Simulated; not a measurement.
## Single-point calculation of HgPdF6

System: HgPdF6 (8 atoms in the cell).
Method: DFT PBE, scalar-relativistic, plane waves, PAW, spin-polarised.

The structure was made by swapping elements on the sites of another compound; it need not be a known phase. It belongs to a series of runs on one base structure; here: ZrTiF6 type (Fm-3m, No. 225). Figures and captions count atoms from 1; the log counts them from 0 in places.

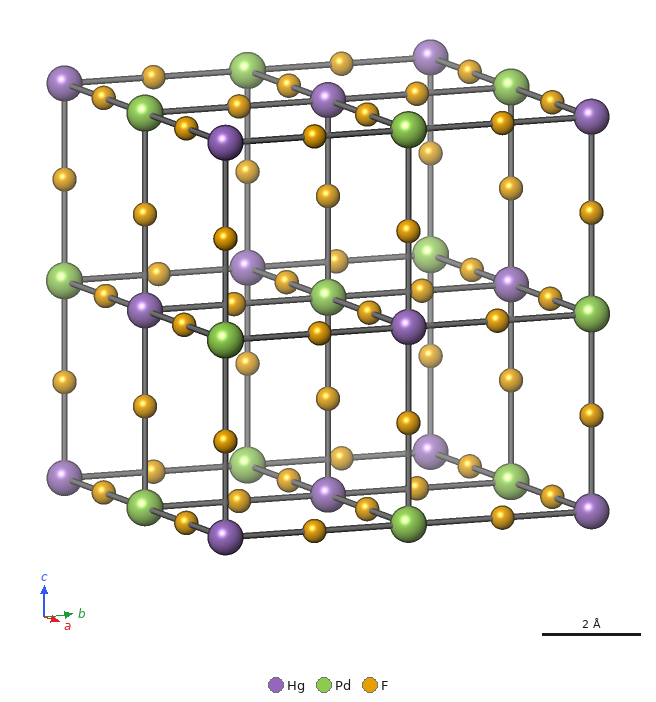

The structure (ball-and-stick view of the cell 4 times as large as that of the calculation, set on its symmetry axes, seen slightly off an axis). An atom can appear more than once, as a periodic image. Near neighbours in the periodic cell (some may lie outside the picture): Hg has 6 F at 2.00 Å; Pd has 6 F at 2.11 Å; F has 1 Hg at 2.00 Å and 1 Pd at 2.11 Å.

**Input**
```yaml
crystal:
  lattice:
    - [0.0, 4.1089508172, 4.1089508172]
    - [4.1089508172, 0.0, 4.1089508172]
    - [4.1089508172, 4.1089508172, 0.0]
  atoms:
    - { symbol: Hg, position: [0.0, 0.0, 0.0] }
    - { symbol: Pd, position: [0.5, 0.5, 0.5], spin: 1.0 }
    - { symbol: F, position: [0.24318, 0.24318, 0.75682] }
    - { symbol: F, position: [0.75682, 0.75682, 0.24318] }
    - { symbol: F, position: [0.75682, 0.24318, 0.24318] }
    - { symbol: F, position: [0.24318, 0.75682, 0.75682] }
    - { symbol: F, position: [0.24318, 0.75682, 0.24318] }
    - { symbol: F, position: [0.75682, 0.24318, 0.75682] }
basis:
  ecutwfc: 420
kpoints:
  mp_grid: { grid: [4, 4, 4] }
hamiltonian:
  xc: pbe
scf:
  occupations: { method: gaussian, width: 0.1 }
  lower_state_search: "off"
output:
  forces: true
  stress: true
  eigenvalues: true
  populations: true
magnetization:
  spin_polarized: true
```

Run on 1 thread of Intel Xeon (Granite Rapids), 16 GiB of memory available, shared host.

Launch command:
```bash
dft run input.yaml --threads 1 --pin off --max-ram 2560MiB --backend cpu --events-out ev --progress --plain --runs-dir out
```

**Output**
```
Engine: dft, x86_64-unknown-linux-gnu
Pseudopotentials: kind: paw
Pseudopotential: Hg, paw, valence charge 20, recommended cutoff 420 eV (normal), Hg.paw
Pseudopotential: Pd, paw, valence charge 18, recommended cutoff 420 eV (normal), Pd.paw
Pseudopotential: F, paw, valence charge 7, recommended cutoff 420 eV (normal), F.paw
Functional definition: PBE
  parameter kappa = 0.804
  parameter beta = 0.06672455060314922
  exchange = pbe_x(kappa = kappa, mu = beta*pi^2/3)
  correlation = pbe_c(beta = beta)
Crystal: 8 atoms, lattice volume = 138.747 Å³
Basis set: ecut = 420 eV, 2733 PW (Γ), exchange–correlation on 80×80×80 points (8 copies of the dense FFT grid, shifted against one another)
Bands: 49, of which v1, the nominal top of the filled ones, is band 40 counted from 1 (39 counted from 0)
Symmetry: 48 space group operations
Space group: Fm-3m (ITA 225), of the structure as read, at distance tolerance 5.2e-5 Å
Magnetic group: BNS 225.116 (UNI 1618), of the structure as read, at distance tolerance 5.2e-5 Å
k-points: 8 of 64
Non-local potential: Hg, projectors of the file, l = 0: 3, l = 1: 2, l = 2: 2, l = 3: 1
Non-local potential: Pd, projectors of the file, l = 0: 2, l = 1: 2, l = 2: 2, l = 3: 1
Non-local potential: F, projectors of the file, l = 0: 2, l = 1: 2, l = 2: 1
PAW form: soft (Blöchl's): semilocal exchange-correlation on the pseudo side does not see the compensation charge
PAW one-centre angular grid: Hg, 590 points (default); XC on 64 Gauss nodes
PAW one-centre angular grid: Pd, 590 points (default); XC on 64 Gauss nodes
PAW one-centre angular grid: F, 110 points (default); XC on 64 Gauss nodes
Initial density: superposition of atomic densities (chi_scale 0.1, normalization cell, long waves kept (reshape's long-wave potential 0.09 eV rms))
Starting moments: Σ|m| = 1 μB on 1 of 8 sites
Initial wavefunctions: pseudopotential atomic-orbital guess
Functional: x = pbe(κ = 0.804, μ = 0.2195149727645171), c = pbe(β = 0.06672455060314922)
SCF iter   1: F=—  HF=-25633.594369 eV  |F-HF|=—  |Δ(HF+E_count)|=         —  Δρ=6.99e-2 (↑6.99e-2 ↓6.71e-2)  dr2=1.93e1  dr2_m=4.69e-1  M=0.094 μB ∫|m|=0.321 μB  β_m=0.30  ethr=3.10e-3  ⟨swp⟩=6.4  Hψ=3083  notcnv=0  defer=6
preconditioner: auto → Resta (q_TF=auto, 2.489 Å⁻¹)  ε∞=3.8  [insulator: Δε(μ)=0.117 eV  Ē_g=15.052 eV  σ=0.100 eV  W_gap=0.59  n_scr=26 (ndim 8)  ℏωp=25.2 eV  f_vac=0.344  D(μ)=1.37/eV (n_scr^D=8)  ε∞_Penn≈3.8]
spin=Collinear: Resta preconditioning applied to the charge; magnetization (m = ρ↑ − ρ↓) channel mixes plain (no charge-response kernel on spin).
SCF iter   2: F=—  HF=-25629.018141 eV  |F-HF|=—  |Δ(HF+E_count)|=    4.58e0  Δρ=3.97e-2 (↑3.72e-2 ↓3.97e-2)  dr2=4.46e0  dr2_m=2.61e-1  M=0.048 μB ∫|m|=0.291 μB  β_m=0.30  ethr=3.10e-3  ⟨swp⟩=3.0  Hψ=1665  notcnv=0  defer=50
SCF iter   3: F=—  HF=-25628.060464 eV  |F-HF|=—  |Δ(HF+E_count)|=   9.58e-1  Δρ=2.32e-2 (↑1.47e-2 ↓2.32e-2)  dr2=1.21e0  dr2_m=1.13e-1  M=0.096 μB ∫|m|=0.312 μB  β_m=0.30  ethr=3.10e-3  ⟨swp⟩=3.1  Hψ=1521  notcnv=0  defer=50
SCF iter   4: F=—  HF=-25628.639485 eV  |F-HF|=—  |Δ(HF+E_count)|=   5.79e-1  Δρ=3.17e-2 (↑3.17e-2 ↓2.05e-2)  dr2=4.81e0  dr2_m=1.04e-1  M=0.003 μB ∫|m|=0.191 μB  β_m=0.30  ethr=1.51e-3  ⟨swp⟩=3.0  Hψ=1692  notcnv=0  defer=46
SCF iter   5: F=—  HF=-25628.263030 eV  |F-HF|=—  |Δ(HF+E_count)|=   3.76e-1  Δρ=2.02e-2 (↑2.02e-2 ↓1.23e-2)  dr2=1.78e0  dr2_m=5.44e-2  M=0.000 μB ∫|m|=0.178 μB  β_m=0.30  ethr=1.51e-3  ⟨swp⟩=2.0  Hψ=967  notcnv=0  defer=46
SCF iter   6: F=—  HF=-25628.180947 eV  |F-HF|=—  |Δ(HF+E_count)|=   8.21e-2  Δρ=1.34e-2 (↑9.99e-3 ↓1.34e-2)  dr2=1.07e0  dr2_m=1.88e-2  M=0.029 μB ∫|m|=0.223 μB  β_m=0.30  ethr=1.51e-3  ⟨swp⟩=2.6  Hψ=1216  notcnv=0  defer=46
SCF iter   7: F=—  HF=-25628.105922 eV  |F-HF|=—  |Δ(HF+E_count)|=   7.50e-2  Δρ=5.02e-3 (↑2.94e-3 ↓5.02e-3)  dr2=3.97e-2  dr2_m=1.54e-2  M=-0.011 μB ∫|m|=0.189 μB  β_m=0.30  ethr=1.34e-3  ⟨swp⟩=2.1  Hψ=940  notcnv=0  defer=46
SCF iter   8: F=—  HF=-25628.104946 eV  |F-HF|=—  |Δ(HF+E_count)|=   9.76e-4  Δρ=3.47e-3 (↑2.16e-3 ↓3.47e-3)  dr2=9.37e-3  dr2_m=9.19e-3  M=-0.011 μB ∫|m|=0.170 μB  β_m=0.30  ethr=4.97e-5  ⟨swp⟩=1.0  Hψ=738  notcnv=0  defer=46
Mixer restart at iter 8: flushing history
spin-set hold released at iteration 8 (site moments contracting): the magnetisation degrees of freedom join the quasi-Newton model from the next iteration; the mixer history was flushed
SCF iter   9: F=—  HF=-25628.105775 eV  |F-HF|=—  |Δ(HF+E_count)|=   8.29e-4  Δρ=2.89e-3 (↑2.89e-3 ↓1.46e-3)  dr2=5.53e-3  dr2_m=5.65e-3  M=-0.007 μB ∫|m|=0.151 μB  β_m=0.36  ethr=1.17e-5  ⟨swp⟩=1.5  Hψ=764  notcnv=0  defer=46
SCF iter  10: F=—  HF=-25628.106607 eV  |F-HF|=—  |Δ(HF+E_count)|=   8.32e-4  Δρ=2.42e-3 (↑1.08e-3 ↓2.42e-3)  dr2=5.56e-3  dr2_m=3.55e-3  M=-0.016 μB ∫|m|=0.139 μB  β_m=0.22  ethr=6.92e-6  ⟨swp⟩=2.0  Hψ=811  notcnv=0  defer=46
SCF iter  11: F=—  HF=-25628.107142 eV  |F-HF|=—  |Δ(HF+E_count)|=   5.35e-4  Δρ=1.11e-3 (↑1.11e-3 ↓9.77e-4)  dr2=6.66e-5  dr2_m=1.38e-3  M=-0.016 μB ∫|m|=0.110 μB  β_m=0.42  ethr=6.92e-6  ⟨swp⟩=1.1  Hψ=739  notcnv=0  defer=46
SCF iter  12: F=—  HF=-25628.107903 eV  |F-HF|=—  |Δ(HF+E_count)|=   7.61e-4  Δρ=4.14e-4 (↑3.96e-4 ↓4.14e-4)  dr2=5.30e-6  dr2_m=2.06e-4  M=-0.017 μB ∫|m|=0.061 μB  β_m=0.71  ethr=8.32e-8  ⟨swp⟩=2.0  Hψ=1373  notcnv=0  defer=46
SCF iter  13: F=—  HF=-25628.108133 eV  |F-HF|=—  |Δ(HF+E_count)|=   2.30e-4  Δρ=1.95e-4 (↑1.95e-4 ↓1.13e-4)  dr2=1.21e-5  dr2_m=2.72e-5  M=-0.007 μB ∫|m|=0.018 μB  β_m=0.79  ethr=6.63e-9  ⟨swp⟩=3.0  Hψ=1911  notcnv=0  defer=46
SCF iter  14: F=—  HF=-25628.108522 eV  |F-HF|=—  |Δ(HF+E_count)|=   3.89e-4  Δρ=5.00e-5 (↑5.00e-5 ↓4.84e-5)  dr2=5.53e-7  dr2_m=2.93e-6  M=-0.002 μB ∫|m|=0.002 μB  β_m=0.90  ethr=6.63e-9  ⟨swp⟩=2.3  Hψ=1404  notcnv=0  defer=46
SCF iter  15: F=—  HF=-25628.108523 eV  |F-HF|=—  |Δ(HF+E_count)|=   9.29e-7  Δρ=1.20e-5 (↑1.20e-5 ↓6.31e-6)  dr2=2.84e-7  dr2_m=4.20e-8  M=-0.000 μB ∫|m|=0.000 μB  β_m=0.87  ethr=6.92e-10  ⟨swp⟩=2.0  Hψ=1372  notcnv=0  defer=46
iter 16 did not close the SCF: its close was put off for a magnetic moment that had not settled (scf_convergence_deferred on its scf_iter line)
SCF iter  16: F=-25628.108523 eV  HF=-25628.108523 eV  |F-HF|=9.30e-8  |Δ(HF+E_count)|=   1.28e-7  Δρ=3.43e-6 (↑2.64e-6 ↓3.43e-6)  dr2=7.45e-8  dr2_m=1.02e-9  M=0.000 μB ∫|m|=0.000 μB  β_m=0.89  ethr=1.25e-10  ⟨swp⟩=9.9  Hψ=3529  notcnv=0
SCF iter  17: F=-25628.108523 eV  HF=-25628.108523 eV  |F-HF|=6.16e-9  |Δ(HF+E_count)|=   2.52e-8  Δρ=4.18e-7 (↑4.04e-7 ↓4.18e-7)  dr2=1.64e-9  dr2_m=4.43e-11  M=-0.000 μB ∫|m|=0.000 μB  ethr=9.31e-11  ⟨swp⟩=2.6  Hψ=2311  notcnv=0
WARN: the starting moments were not kept: the SCF closed with an absolute magnetisation of 8.7e-6 μB, where they sum to 1 μB in size (1 site). That is at most 0.1 of that sum. Measured as dr2_m measures the in/out step, that magnetisation stands 1.7e-11 eV from none, at or under the dr2_threshold of 1.0e-7 eV: it is no larger than a step whose dr2_m would equal this threshold. The system may hold no moment; this SCF shows only that its start led to no more than that. To try another start: raise the starting moments (crystal.atoms[].spin, magnetization.per_species, magnetization.initial_magnetization, or on a non-collinear deck that types none of these the spinor_matrix: blocks that start its atoms; where the total moment is fixed, keep their sum and leave initial_magnetization as it is; typed ones take the place of any that the run laid by itself, positive ones on a crystal's lanthanoids without a Hubbard term where scf.initial_density.shell_occupations: [] is typed) or, if the notice of its spin-set hold's release reads "site moments contracting" or "site moments show no strong build", lengthen the hold (scf.mixing.spin_hold: { on: { confirm: 4 } }). Each may lead to a state that holds a moment. A second SCF, from the converged charge density, with the starting moments and any scf.initial_density.shell_occupations laid on it anew, would have followed, and was not run: the deck does not ask for one (magnetization.retry_lost_moments is false, the default). To let it run, set magnetization.retry_lost_moments: true and run the deck again, where that key's refused combinations let it; where memory then withholds it, that run's warning says so.
SCF 1 converged in 17 iterations: F = -25628.108523 eV  dr2 = 1.64e-9
  greatest PAW one-centre occupation: 1.000 electrons in one spin orbital (limit 2), on the Hg atom at site 0 (counted from 0), in its partial waves of l = 0
```

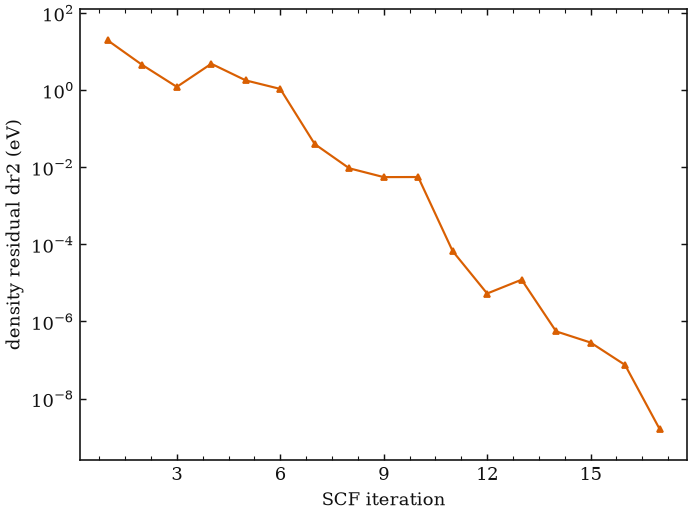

Convergence of the self-consistent field: density residual dr2 against the SCF iteration. The residual falls unevenly and jumps up by a factor of two or more 2 times on the way down.

```
SCF converged after 17 iterations
Magnetization: -0.0000 μB (40.0000 up, 40.0000 down)
Absolute magnetization: 0.0000 μB (∫|ρ↑−ρ↓|, with the PAW one-centre terms)
Spin contamination: 0.0000 ħ² per cell (⟨S²⟩ above its minimum at these occupations)
Per-site moments (μB) at R_I (Å): [(-1.6544379257410107e-6, 0.824352094274524), (1.4093457256749183e-6, 0.8705901178204758), (-6.787362008462271e-7, 0.8243520942745243), (-6.787362009547354e-7, 0.824352094274524), (-6.787362008017585e-7, 0.8243520942745243), (-6.787362008325201e-7, 0.824352094274524), (-6.78736200950173e-7, 0.8243520942745243), (-6.787362008330721e-7, 0.824352094274524)]
Free energy (F): -25628.108523 eV
Harris-Foulkes:  -25628.108523 eV  (|F-HF|=6.16e-9)
Internal energy: -25628.098524 eV  (E = F + TS)
E sigma→0 (E₀):  -25628.103524 eV
Entropy (-TS):   -0.009999 eV (-1.250 meV/atom)
Fermi energy:    2.270614 eV
--- Per-component energies (eV) ---
  E_band       = -1334.112243
  E_kinetic    = 2338.548908
  E_local      = -11925.823667  (includes V_loc(G=0)·N_el)
  E_nonlocal   = 736.166311
  E_hartree    = 4875.294036
  E_xc         = -859.626033
  E_vxc        = -1076.683212  (∫ρ·V_xc dr)
  E_paw        = -14893.139817  (= ΣΔE_a)
  E_vpaw       = -1156.924266  (= ΣTr[D̂ρ^β])
  E_aug_tail   = 0.013508  (compensation charges beyond the density's cutoff)
  E_ewald      = -5899.531770
  E_smearing   = -0.009999  (= −TS)
  E_closure    = 0.000000  (closes the sum)
  Σ components = -25628.108523   (vs F -25628.108523, Δ=0.00e0)
--- Forces (eV/Å), atoms counted from 1 ---
  atom   1  Hg     0.00000000    -0.00000000    -0.00000000
  atom   2  Pd     0.00000000    -0.00000000    -0.00000000
  atom   3  F      0.00000000    -0.00000000     3.12103081
  atom   4  F     -0.00000000    -0.00000000    -3.12103081
  atom   5  F      3.12103081     0.00000000    -0.00000000
  atom   6  F     -3.12103081    -0.00000000     0.00000000
  atom   7  F     -0.00000000     3.12103081     0.00000000
  atom   8  F      0.00000000    -3.12103081    -0.00000000
  max |Σ_I F_I| component: 1.45e-19 eV/Å
--- Stress (GPa, compression-positive) ---
        6.430291       0.000000       0.000000
        0.000000       6.430291      -0.000000
       -0.000000       0.000000       6.430291
  P = ⅓ Tr σ = 6.4303 GPa (64.303 kbar)
--- Band table (eV; the first three rows and the last of 16) ---
  k-point 0 ↑: bands = ["-111.3760", "-82.3553", "-59.8800", "-59.8800", "-59.8800", "-48.0150", "-48.0150", "-48.0150", "-19.9984", "-19.5743", "-19.5743", "-19.4383", "-19.4383", "-19.4383", "-5.5959", "-5.5959", "-4.7739", "-4.0051", "-4.0051", "-4.0051", "-2.4030", "-2.4030", "-2.4030", "-0.8536", "-0.8536", "-0.8536", "-0.2349", "-0.2349", "-0.2349", "-0.1296", "-0.1296", "-0.1157", "-0.1157", "-0.1157", "0.3994", "0.3994", "0.3994", "1.5783", "1.5783", "1.5783", "4.2622", "4.2622", "6.4519", "11.6364", "12.7077", "13.3928", "13.5466", "13.5466", "13.5466"]
  k-point 1 ↑: bands = ["-111.3760", "-82.3553", "-59.8800", "-59.8800", "-59.8800", "-48.0150", "-48.0150", "-48.0150", "-19.9347", "-19.5649", "-19.5649", "-19.5102", "-19.4489", "-19.4489", "-5.4480", "-5.4480", "-4.5074", "-3.9617", "-3.9504", "-3.9504", "-2.9143", "-2.9143", "-2.7008", "-1.2136", "-1.1830", "-1.1830", "-0.3479", "-0.3479", "-0.0473", "0.0163", "0.1589", "0.1589", "0.2715", "0.2715", "0.3252", "0.9464", "0.9464", "1.4535", "1.4956", "1.4956", "3.7480", "3.7480", "7.1753", "11.0338", "12.1413", "12.8685", "13.7424", "13.7424", "14.4156"]
  k-point 2 ↑: bands = ["-111.3760", "-82.3553", "-59.8800", "-59.8800", "-59.8800", "-48.0150", "-48.0150", "-48.0150", "-19.8352", "-19.6178", "-19.5533", "-19.5533", "-19.4616", "-19.4616", "-5.2585", "-5.2585", "-4.1240", "-3.8896", "-3.8896", "-3.8654", "-3.3738", "-3.3738", "-3.1621", "-1.5131", "-1.4162", "-1.4162", "-0.1246", "-0.1246", "0.0074", "0.0074", "0.0798", "0.1921", "0.2528", "0.4120", "0.4120", "1.2942", "1.3848", "1.3848", "2.1815", "2.1815", "2.7342", "2.7342", "8.5017", "9.4586", "12.0704", "12.8845", "14.2455", "14.2455", "14.2739"]
  k-point 7 ↓: bands = ["-111.3760", "-82.3553", "-59.8800", "-59.8800", "-59.8800", "-48.0150", "-48.0150", "-48.0150", "-19.8438", "-19.6968", "-19.5584", "-19.4854", "-19.4461", "-19.4461", "-5.6496", "-5.4231", "-4.4978", "-3.9202", "-3.9202", "-3.8401", "-3.3068", "-2.2127", "-2.2127", "-1.2298", "-1.2298", "-1.1471", "-0.5075", "-0.5075", "-0.4260", "-0.3659", "0.1458", "0.1458", "0.4043", "0.4043", "0.6791", "0.6806", "0.8012", "1.4888", "1.4888", "1.5812", "3.2075", "3.3783", "9.3048", "10.4844", "11.2272", "11.2272", "13.8644", "14.4669", "14.9976"]
--- Löwdin populations: 8 sites ---
  site symbol       q [e]    m [muB]
     0     Hg     17.9650    -0.0000
     1     Pd     16.1819     0.0000
     2      F      7.5687    -0.0000
     3      F      7.5687    -0.0000
     4      F      7.5687    -0.0000
     5      F      7.5687    -0.0000
     6      F      7.5687    -0.0000
     7      F      7.5687    -0.0000
  spilling = 0.005513 (of n_electrons = 80.000000)
```

**File populations.tsv**
```
# site	symbol	l	j	q_up	q_dn
# orbitals = lowdin
# n_electrons = 80.000000
# spilling = 0.005513
0	Hg	0_5S	-	0.997290	0.997290
0	Hg	0_6S	-	0.255918	0.255917
0	Hg	1_5P	-	2.998514	2.998514
0	Hg	2_5D	-	4.730756	4.730758
1	Pd	0_4S	-	0.999140	0.999140
1	Pd	1_4P	-	2.998360	2.998360
1	Pd	2_4D	-	4.093439	4.093438
2	F	0_2S	-	0.981305	0.981305
2	F	1_2P	-	2.803039	2.803040
3	F	0_2S	-	0.981305	0.981305
3	F	1_2P	-	2.803039	2.803040
4	F	0_2S	-	0.981305	0.981305
4	F	1_2P	-	2.803039	2.803040
5	F	0_2S	-	0.981305	0.981305
5	F	1_2P	-	2.803039	2.803040
6	F	0_2S	-	0.981305	0.981305
6	F	1_2P	-	2.803039	2.803040
7	F	0_2S	-	0.981305	0.981305
7	F	1_2P	-	2.803039	2.803040
```

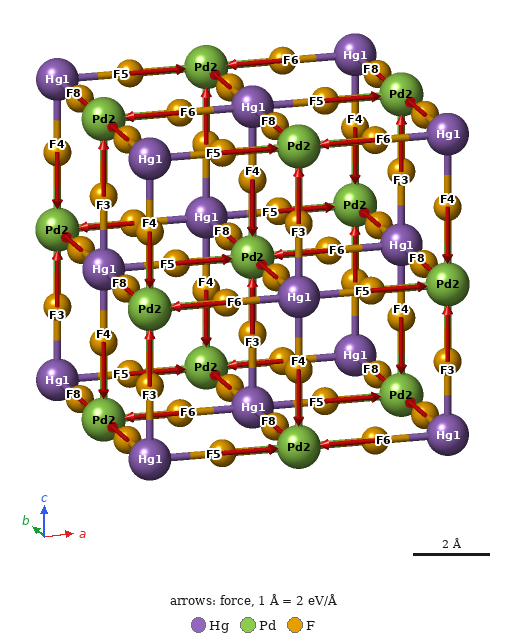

Forces on the atoms as red arrows (ball-and-stick view of the cell 4 times as large as that of the calculation, set on its symmetry axes, seen slightly off an axis; atoms are numbered from 1 in the order of the input). The largest act on all 6 F atoms (3.12 eV/Å). The geometry is not a stationary point of this energy.

**Results in brief**

```tsv
quantity	value
outcome	converged
space group (tolerance 0.01 Å)	Fm-3m (225)
electrons treated	80
free energy	−25628.1085 eV
Fermi energy	2.271 eV
gap on the k-point mesh	0.06 eV by band count, under the smearing
net moment of the cell	0.00 μB
integrated absolute moment	0.00 μB
pressure	6.43 GPa
largest force (length of the vector)	3.121 eV/Å
wall time	6.3 s
peak memory	0.5 GiB
```

**Remarks**

Warnings of the run: some starting moments were not kept. Spin–orbit coupling is left out, which matters for Hg. The cell is under a pressure of 6.4 GPa at this level, so it is not at its equilibrium volume.
